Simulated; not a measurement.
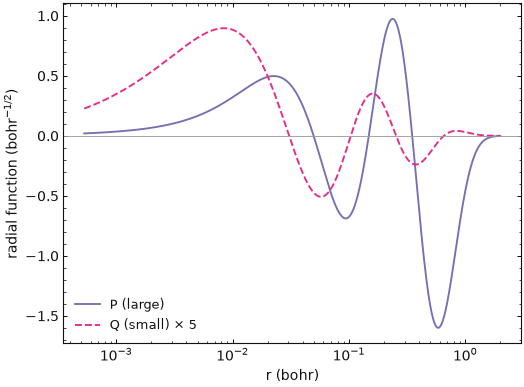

System: the Am³¹⁺ ion, configuration [Kr] 4d10 4f14 5s2 5p2 (open shells shared over both j by 2j + 1). Method: Dirac Kohn-Sham, PBE, spin-unpolarised, spherical densities, finite nucleus; computed with the in-house radial solver.

The plot shows the large and small radial components of the 5p1/2 spinor.

Describe it and give its main numbers.

Answer. The spinor has κ = 1: the large component has l = 1 and 3 radial nodes (r = 0.0496, 0.148 and 0.349 bohr), the small one has l = 0. The small component carries 0.16 % of the norm; ⟨r⟩ = 0.592 bohr and the eigenvalue is −1070 eV.

Timing: the run behind this took 0.17 s (wall time) on one thread (processor not recorded).
